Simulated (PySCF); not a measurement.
```json
{"atom": "Si", "x (Å)": "0.5380", "y (Å)": "-1.1839", "z (Å)": "0.3576"}
{"atom": "C", "x (Å)": "-0.6558", "y (Å)": "0.0986", "z (Å)": "-0.2874"}
{"atom": "Si", "x (Å)": "-0.0640", "y (Å)": "1.8877", "z (Å)": "-0.1314"}
{"atom": "Cl", "x (Å)": "2.4417", "y (Å)": "-0.7346", "z (Å)": "-0.3157"}
{"atom": "N", "x (Å)": "0.0979", "y (Å)": "-2.7458", "z (Å)": "-0.3067"}
{"atom": "H", "x (Å)": "0.5961", "y (Å)": "-1.1778", "z (Å)": "1.8486"}
{"atom": "H", "x (Å)": "-1.6070", "y (Å)": "-0.0125", "z (Å)": "0.2622"}
{"atom": "H", "x (Å)": "-0.8644", "y (Å)": "-0.1124", "z (Å)": "-1.3501"}
{"atom": "H", "x (Å)": "0.4682", "y (Å)": "2.1324", "z (Å)": "1.2438"}
{"atom": "H", "x (Å)": "-1.2152", "y (Å)": "2.8127", "z (Å)": "-0.3664"}
{"atom": "H", "x (Å)": "1.0025", "y (Å)": "2.1776", "z (Å)": "-1.1313"}
{"atom": "H", "x (Å)": "-0.6974", "y (Å)": "-3.1706", "z (Å)": "0.1893"}
```

Geometry: PBE0-D3(BJ)/def2-SVP.

All numbers below come from UKS B3LYP, IGLO-III on C Cl N Si, pcH-1 on H, non-relativistic, mean-field spin-orbit, GIAO (PySCF 2.14.0, density-fitted response routines).

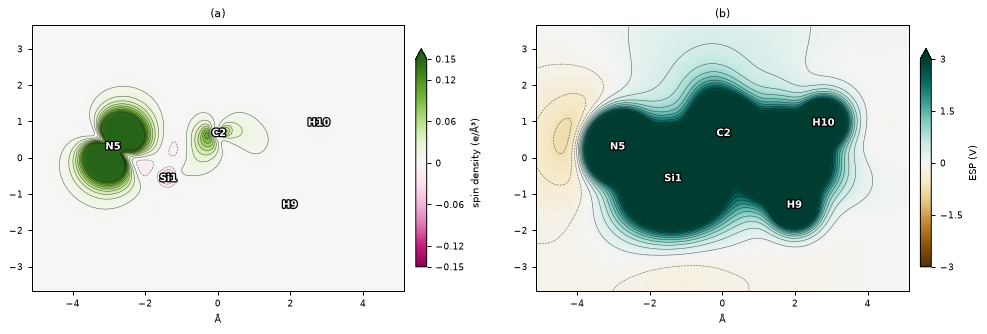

CH$_{7}$ClNSi$_{2}$ (SMILES [NH][SiH](Cl)C[SiH3]) (doublet). (a) spin density; (b) electrostatic potential on the plane of atoms C2, Si1 and N5.

**What does the map show?**

- Atoms in the plane: Si, C, N and H.
- The unpaired spin (1 electron) lies mostly on N5 (about 0.8) and Si1 (about 0.1), in electrons by Hirshfeld's partition.
- Outside the dense part of the molecule the potential is most negative (−0.8 V) near N5.

Timing: the PySCF run behind this (12 atoms in its input) needed 2 min on one thread of Intel Xeon Platinum 8175M, with a peak memory of 0.96 GiB. The host was shared with other jobs.
